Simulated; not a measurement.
## Electronic structure of MnRuN2 in real space

```
Mn Ru N
1.0
     3.04786    0.00000    0.00000
     0.00000    3.04786    0.00000
     0.00000    0.00000    4.69571
Mn Ru N
1 1 2
Direct
  0.00000 0.00000 0.00000
  0.50000 0.50000 0.50000
  0.00000 0.50000 0.21715
  0.50000 0.00000 0.78285
```

Space group P-4m2; a generated structure, not necessarily the stable one; changed on purpose from its base cell (volume × 1.03, shape and atoms relaxed); computed pressure about −7 GPa in this cell; spin-polarised.

Level of theory: DFT PBE, scalar-relativistic, plane waves, PAW.

In a PAW calculation such maps are meaningful between the atoms, not at the nuclei.

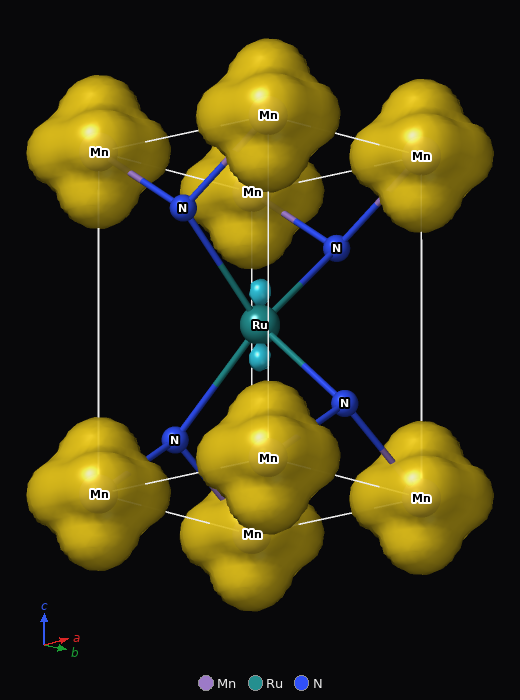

Figure 1. Isosurfaces of the spin density (up minus down) at +0.05 (yellow) and −0.05 e/Å³ (cyan), seen at an oblique angle. Sticks mark near contacts.

### Describe the spin distribution.

The spin density sits on Mn: +0.6 μB in one cell of 4 atoms: parallel moments, as they must be, since the calculation's own cell holds one magnetic site. The cell of the calculation (4 atoms) carries 0.7 μB of net spin moment.

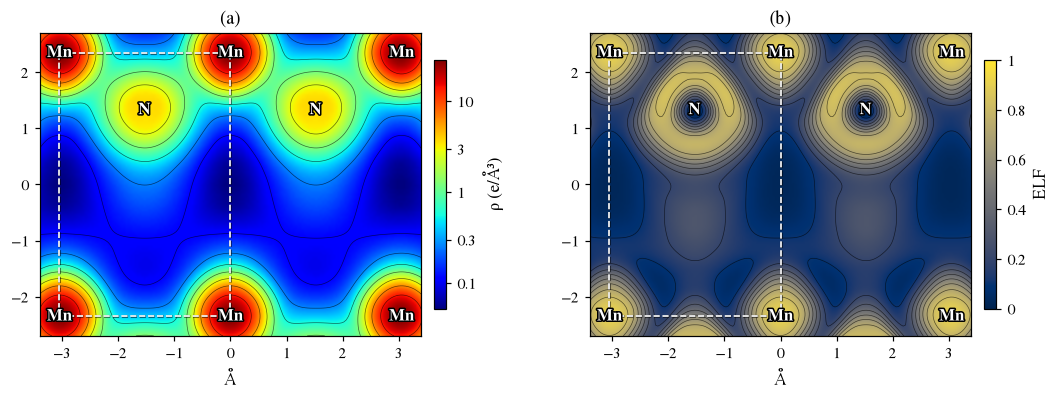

Figure 2. (a) valence pseudo-density; (b) electron localisation function on the (010) plane of the conventional cell.

### Describe what can be read from this map.

The plane passes through Mn and N nuclei.
Mn–N (1.83 Å): ρ is about 1 e/Å³ halfway; the ELF peaks at about 0.85 in the valence shell of N, 0.6 Å from its nucleus, and is about 0.35 at the midpoint.
Between the atoms the lowest density in this plane is 0.05 e/Å³.
The features right at Mn lie inside the PAW spheres, where the map follows smoothed inner orbitals and isn't to be read closely.

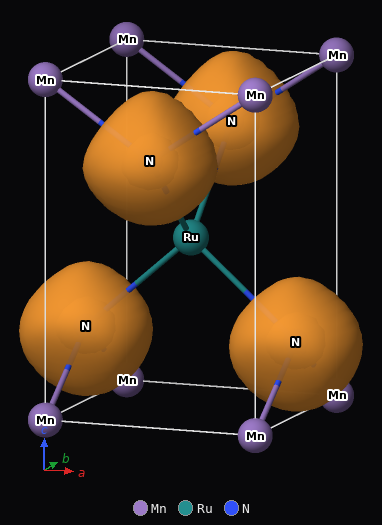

Figure 3. Isosurface of the ELF at 0.6 (orange), seen at an oblique angle. Core shells and regions of very low density are left out. Sticks mark near contacts.

### Identify the bonds, lone pairs and shells in this picture.

At this value the surface marks out two regions wrapped around N (the valence shell of each), counted in one cell of 4 atoms. Regions shared between cells count once. Along the contacts the grid gives the following. Ru–N (2.02 Å): the ELF peaks at about 0.80 in the valence shell of N, 0.6 Å from its nucleus, and is about 0.25 at the midpoint.

### Does the calculation make it a metal, or give it a gap?

It is metallic or semimetallic at this level of theory: no gap opens; semilocal functionals without U, or without the true magnetic order, often close the gap of such compounds.

The PBE fixed-volume relaxation behind this (4 atoms in its input) took 3.4 min of wall time on one thread of Intel Xeon at 2.7 GHz, with a peak memory of 0.62 GiB. Command: `dft run input.yaml --threads 1 --pin off --max-ram 2560MiB --backend cpu --events-out ev --progress --plain --runs-dir out`. The host was shared, so the time is rough. The program was a development build.
